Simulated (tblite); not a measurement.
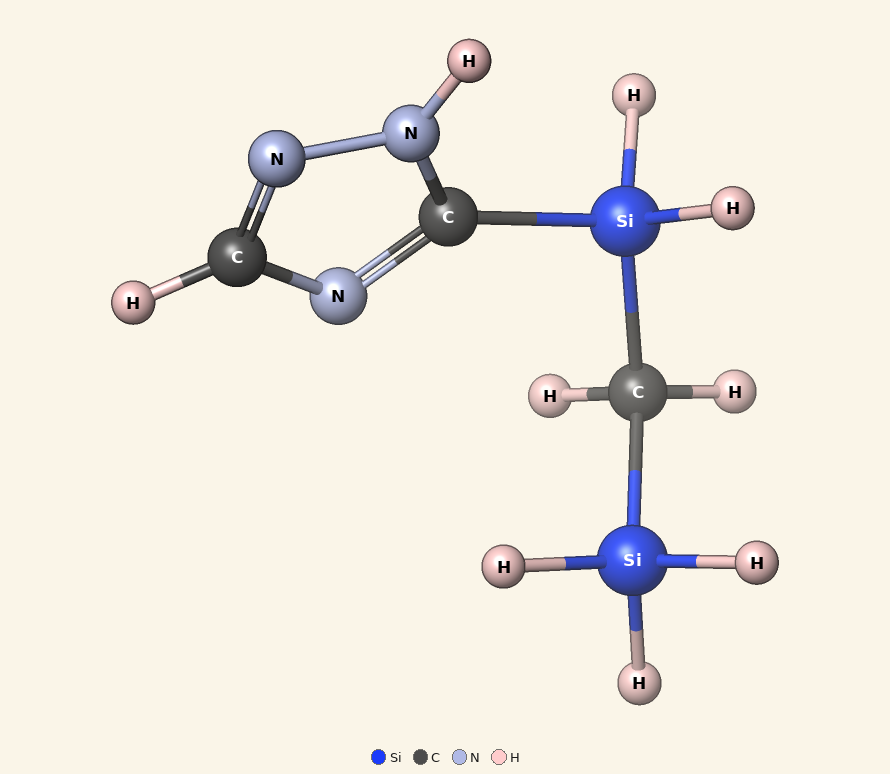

Orthographic view. Atoms fade into the background with distance from the viewer. The computed structure is the end point of a GFN2-xTB optimisation. A GFN2-xTB frequency run at this geometry shows a minimum.

Write the InChI string.

Answer. InChI=1S/C3H9N3Si2/c7-2-8-3-4-1-5-6-3/h1H,2,8H2,7H3,(H,4,5,6)

Time and hardware: the GFN2-xTB harmonic vibrations run behind this (17 atoms in its input) took 1.3 s (wall time) on one thread of Intel Xeon at 2.5 GHz, with a peak memory of 0.18 GiB. The host was shared, so the time is rough.
